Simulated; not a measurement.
# CH5FOSSi: an energy map over angle O1–Si2–C4 and dihedral O1–Si2–C4–S5, part 2 of 2

How does the energy of CH₅FOSSi, SMILES O[SiH](F)CS change over two coordinates at once? A grid of runs gives the map.

RKS PBE-D4/def2-TZVP.

## (6) Point (143.3°, 108°)

Contents of input.yaml:

```yaml
crystal:
  periodic: [false, false, false]
  atoms:
    - { symbol: O, position_ang: [-2.241475, 0.52278, 0.287543] }
    - { symbol: Si, position_ang: [-0.827858, 0.423364, -0.550311] }
    - { symbol: F, position_ang: [-0.692107, 2.024248, -0.737667] }
    - { symbol: C, position_ang: [0.932227, -0.246394, -0.470665] }
    - { symbol: S, position_ang: [1.149323, -1.68025, -1.60357] }
    - { symbol: H, position_ang: [-2.110955, 0.734531, 1.230623] }
    - { symbol: H, position_ang: [-1.632846, -0.095987, -1.686645] }
    - { symbol: H, position_ang: [1.698596, 0.511413, -0.682906] }
    - { symbol: H, position_ang: [1.138841, -0.638724, 0.535992] }
    - { symbol: H, position_ang: [1.240604, -0.95785, -2.745141] }
basis:
  gaussian: { orbitals: def2-TZVP }
hamiltonian:
  xc: pbe
  dispersion: d4
output:
  forces: true
```

Launch:

```console
dft run input.yaml --threads 1 --pin off --max-ram 2560MiB --backend cpu --events-out ev --progress --plain --runs-dir out
```

The log of the run:

```text
Warning: RAYON_NUM_THREADS=1 ignored (pool sized by the plan → 1); use --threads N
Engine: dft, x86_64-unknown-linux-gnu
Functional definition: PBE
  parameter kappa = 0.804
  parameter beta = 0.06672455060314922
  exchange = pbe_x(kappa = kappa, mu = beta*pi^2/3)
  correlation = pbe_c(beta = beta)
1220 factors; their error is unknown
mean field evaluation 1: about -24572.4897 eV, gradient 8.6e1 eV
mean field evaluation 2: about -24525.1879 eV, gradient 1.7e2 eV
mean field evaluation 4: about -24585.3727 eV, gradient 1.7e1 eV
mean field evaluation 8: about -24585.9538 eV, gradient 7.5e-2 eV
mean field evaluation 16: about -24585.9307 eV, gradient 2.7e-4 eV
mean field -24585.93072272 eV, -903.5162891175 hartree, gradient 2.9e-5 eV, S^2 0.000000; 0 other end points of the search recorded, 0 dependent functions left out
the calculation of the forces begins
reference -24585.93076248 eV, -903.5162905788 hartree; 29, 29 occupied and 168, 168 virtual orbitals, 1220 factors
Total energy: -24586.14736725 eV, -903.5242506573 hartree
Atom 0 at    -2.241475     0.522780     0.287543 Å, force     0.251189    -1.131630     2.262421 eV/Å
Atom 1 at    -0.827858     0.423364    -0.550311 Å, force    -1.620874     1.104045    -2.289343 eV/Å
Atom 2 at    -0.692107     2.024248    -0.737667 Å, force     1.155181     0.625699    -0.301485 eV/Å
Atom 3 at     0.932227    -0.246394    -0.470665 Å, force    -0.067595    -0.561764     0.630169 eV/Å
Atom 4 at     1.149323    -1.680250    -1.603570 Å, force     0.067133     0.093584     0.121278 eV/Å
Atom 5 at    -2.110955     0.734531     1.230623 Å, force    -0.456497     0.170295     0.108290 eV/Å
Atom 6 at    -1.632846    -0.095987    -1.686645 Å, force     0.790362    -0.352805    -0.625901 eV/Å
Atom 7 at     1.698596     0.511413    -0.682906 Å, force    -0.224539     0.140223     0.068589 eV/Å
Atom 8 at     1.138841    -0.638724     0.535992 Å, force     0.212261    -0.083381     0.005304 eV/Å
Atom 9 at     1.240604    -0.957850    -2.745141 Å, force    -0.106622    -0.004266     0.020678 eV/Å
Dipole moment:     0.413707    -0.089837     0.391994 e Å
```

It took 4.3 s on 1 thread of Intel Xeon 6975P-C (Granite Rapids), shared host; peak memory 0.24 GiB.

That is 23 kcal/mol from the zero.

## (7) All points together

225 points were computed. Energies in kcal/mol, from the relaxed molecule at the same level:

| dihedral O1–Si2–C4–S5 (°) ↓, angle O1–Si2–C4 (°) → | 66.2 | 72.6 | 79.1 | 85.5 | 91.9 | 98.3 | 104.8 | 111.2 | 117.6 | 124.1 | 130.5 | 136.9 | 143.3 | 149.8 | 156.2 |
| --- | --- | --- | --- | --- | --- | --- | --- | --- | --- | --- | --- | --- | --- | --- | --- |
| 156 | 89 | 58 | 36 | 22 | 13 | 7 | 3 | 2 | 2 | 5 | 9 | 14 | 22 | 31 | 42 |
| 132 | 102 | 65 | 41 | 25 | 15 | 8 | 5 | 3 | 4 | 6 | 10 | 16 | 23 | 32 | 44 |
| 108 | 111 | 69 | 42 | 26 | 15 | 8 | 5 | 3 | 4 | 6 | 10 | 16 | 23 | 33 | 44 |
| 84 | 105 | 65 | 40 | 24 | 14 | 7 | 3 | 2 | 3 | 5 | 9 | 15 | 23 | 32 | 43 |
| 60 | 100 | 64 | 40 | 24 | 14 | 7 | 3 | 2 | 2 | 5 | 9 | 15 | 22 | 32 | 43 |
| 36 | 123 | 80 | 50 | 30 | 17 | 9 | 4 | 2 | 3 | 5 | 9 | 15 | 22 | 32 | 43 |
| 12 | 168 | 106 | 63 | 36 | 19 | 10 | 4 | 2 | 3 | 5 | 9 | 15 | 23 | 33 | 44 |
| −12 | 209 | 119 | 64 | 33 | 16 | 7 | 2 | 1 | 2 | 4 | 9 | 15 | 23 | 32 | 44 |
| −36 | 173 | 96 | 52 | 27 | 13 | 5 | 1 | 0 | 1 | 4 | 8 | 14 | 22 | 32 | 44 |
| −60 | 113 | 70 | 42 | 24 | 13 | 6 | 2 | 1 | 2 | 5 | 9 | 15 | 23 | 32 | 44 |
| −84 | 96 | 62 | 39 | 24 | 15 | 8 | 5 | 3 | 4 | 7 | 11 | 17 | 24 | 34 | 45 |
| −108 | 102 | 66 | 42 | 27 | 17 | 10 | 7 | 5 | 6 | 8 | 12 | 18 | 26 | 35 | 46 |
| −132 | 105 | 67 | 42 | 27 | 17 | 10 | 7 | 5 | 6 | 8 | 12 | 18 | 25 | 34 | 46 |
| −156 | 96 | 61 | 38 | 24 | 14 | 8 | 4 | 3 | 3 | 6 | 10 | 15 | 23 | 32 | 43 |
| −180 | 86 | 55 | 35 | 21 | 12 | 6 | 3 | 1 | 2 | 4 | 8 | 14 | 21 | 30 | 41 |

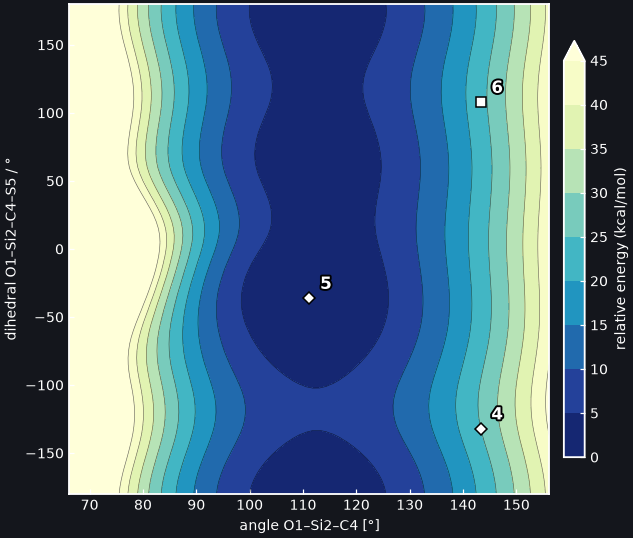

The map; numbers mark the steps of this session that print a point's run. In the figure: filled contours, one colour for all values above the top of the scale.

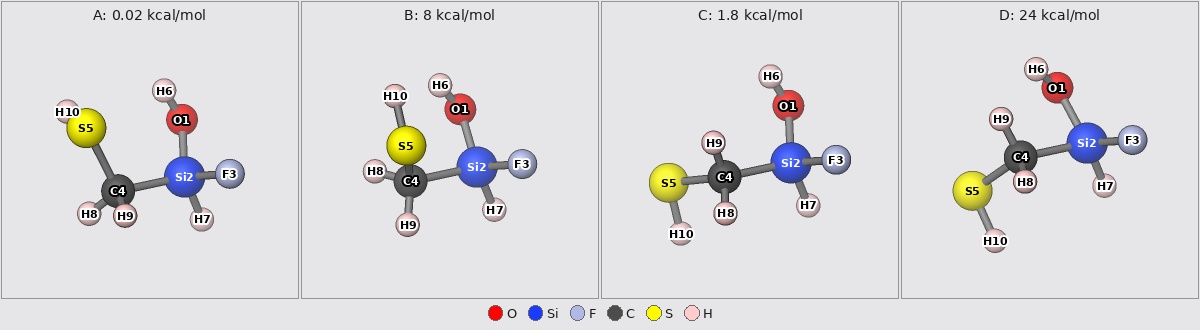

Structures on the grid, at one scale: A at (111.2°, −36°); B at (98.3°, −84°); C at (111.2°, 60°); D at (85.5°, 84°).

On the same grid, largest force on an atom (eV/Å):

```csv
"dihedral O1–Si2–C4–S5 (°) ↓, angle O1–Si2–C4 (°) →",66.2,72.6,79.1,85.5,91.9,98.3,104.8,111.2,117.6,124.1,130.5,136.9,143.3,149.8,156.2
156,8.7,6.0,4.0,2.7,2.0,1.4,0.8,0.4,0.8,1.3,1.9,2.4,2.9,3.4,3.8
132,9.8,6.6,4.4,2.9,1.9,1.3,0.7,0.4,0.7,1.3,1.9,2.5,3.0,3.4,3.8
108,10.4,6.9,4.5,2.9,1.9,1.3,0.7,0.4,0.8,1.4,1.9,2.5,3.0,3.5,3.9
84,9.7,6.5,4.2,2.8,2.0,1.4,0.8,0.3,0.7,1.3,1.9,2.4,3.0,3.4,3.9
60,9.3,6.3,4.3,2.8,2.0,1.4,0.8,0.3,0.7,1.2,1.8,2.3,2.9,3.3,3.8
36,10.9,7.7,5.3,3.5,2.3,1.4,0.7,0.3,0.6,1.2,1.7,2.3,2.8,3.3,3.8
12,14.4,10.5,7.3,4.8,3.0,1.8,0.9,0.3,0.7,1.2,1.8,2.3,2.8,3.3,3.8
−12,19.5,13.2,8.8,5.6,3.4,2.0,0.9,0.2,0.7,1.2,1.8,2.3,2.8,3.3,3.8
−36,14.9,10.3,6.8,4.4,2.7,1.5,0.6,0.0,0.6,1.2,1.7,2.3,2.8,3.3,3.8
−60,10.1,7.0,4.7,3.1,1.9,1.3,0.7,0.2,0.7,1.2,1.8,2.3,2.9,3.3,3.8
−84,9.2,6.3,4.2,2.8,1.9,1.3,0.7,0.4,0.7,1.3,1.9,2.4,3.0,3.4,3.8
−108,9.6,6.5,4.3,2.9,1.9,1.2,0.6,0.4,0.8,1.4,2.0,2.5,3.0,3.5,3.9
−132,9.7,6.5,4.3,2.8,1.9,1.3,0.7,0.4,0.8,1.4,1.9,2.5,3.0,3.5,3.9
−156,8.9,6.0,4.0,2.7,2.0,1.4,0.8,0.4,0.7,1.3,1.9,2.5,3.0,3.4,3.8
−180,8.3,5.7,3.9,2.7,2.1,1.5,0.9,0.4,0.7,1.3,1.9,2.4,2.9,3.4,3.8
```

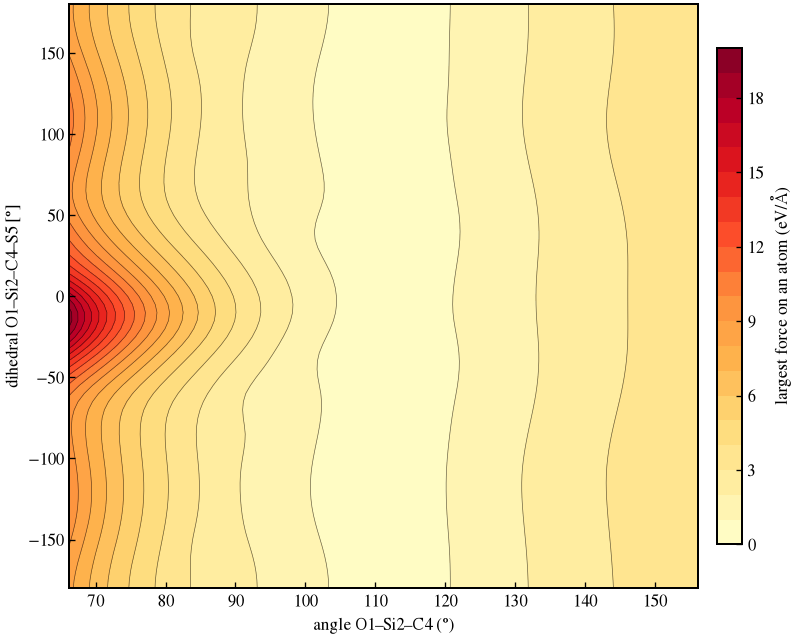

The largest force on an atom over the grid. In the figure: filled contours.

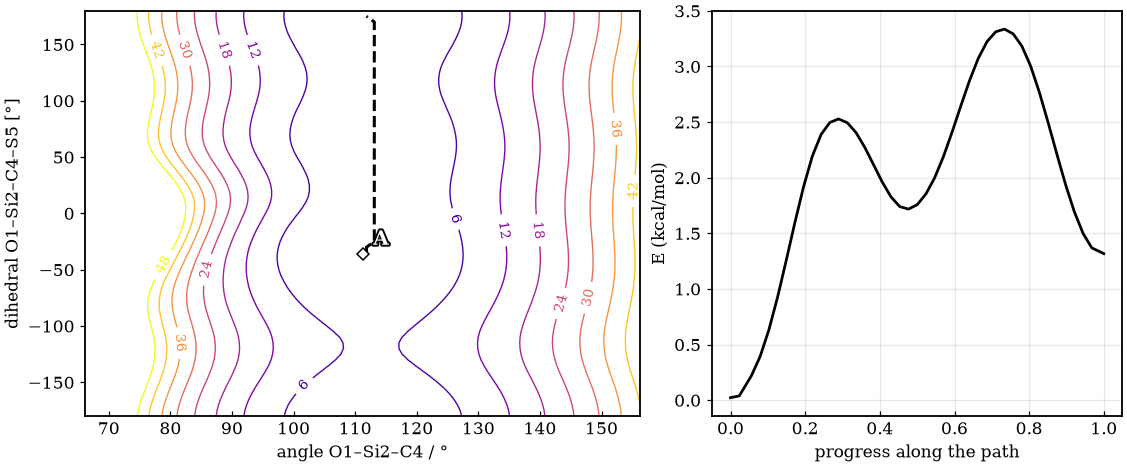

The easiest path on the interpolated surface, from A. The picture shows contour lines labelled in kcal/mol, a line along the lowest path, the energy along the path at the right. Between grid points the surface is interpolated.

## (8) What came out

The summary covers parts 1 to 2.

```
                       quantity                                                                    value
                   lowest point                                            (111.2°, −36°), 0.02 kcal/mol
         highest computed point                             (66.2°, −12°), 209 kcal/mol above the lowest
largest force on an atom (eV/Å)  0.0 at (111.2°, −36°) to 19.5 at (66.2°, −12°); 0.0 at the lowest point
        time for the whole task                                          16 min on 1 thread, shared host
```

The lowest computed point is at (111.2°, −36°), 0.02 kcal/mol from the relaxed molecule at the same level. A higher local minimum lies near (111.2°, −180°) (1.4 kcal/mol above the lowest at that grid point). The highest computed point, (66.2°, −12°), lies 209 kcal/mol above the lowest. On the interpolated surface the easiest way out of the lowest well to the well at (111.2°, −180°) passes a barrier of about 3.3 kcal/mol. Round the minimum the two coordinates are nearly uncoupled. Between some neighbouring points the energy changes steeply, from close contacts of the rigid frames or a change of state; the map doesn't tell which.
